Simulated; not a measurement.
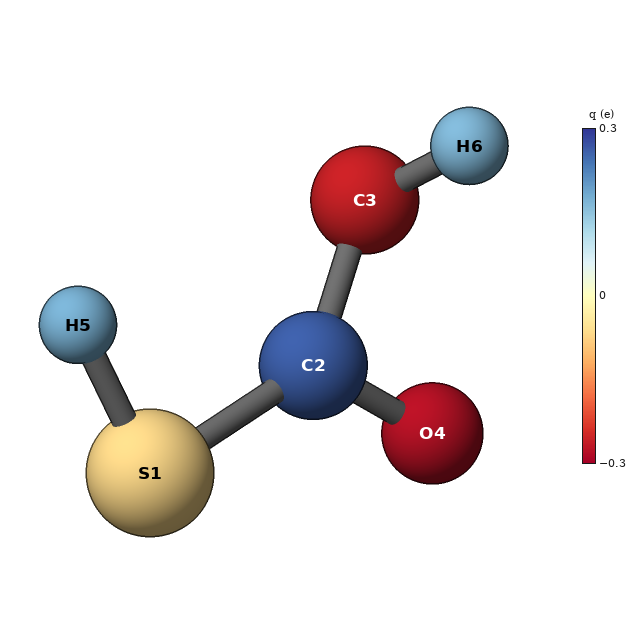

Atoms are coloured by their Mulliken charges. The computed structure is the end point of a PBE0-D4/def2-TZVP optimisation. No frequency run is at hand to confirm it as a minimum. Properties computed with RKS PBE0-D4/def2-TZVP.

Which atom carries the highest charge (most positive or least negative)?

Answer. C2 (0.26 e).

And the lowest?

Answer. O4 (−0.28 e).

List the Mulliken charges.

```json
{"atom": "S1", "value (e)": "−0.07"}
{"atom": "C2", "value (e)": "0.26"}
{"atom": "C3", "value (e)": "−0.26"}
{"atom": "O4", "value (e)": "−0.28"}
{"atom": "H5", "value (e)": "0.17"}
{"atom": "H6", "value (e)": "0.17"}
```

Mulliken values depend strongly on the basis set and can even reverse the polarity of a bond.

The PBE0-D4/def2-TZVP run behind this (6 atoms in its input) took 35 s of wall time on 2 threads of Arm Neoverse V1. The host was shared with other jobs. The program was a development build.
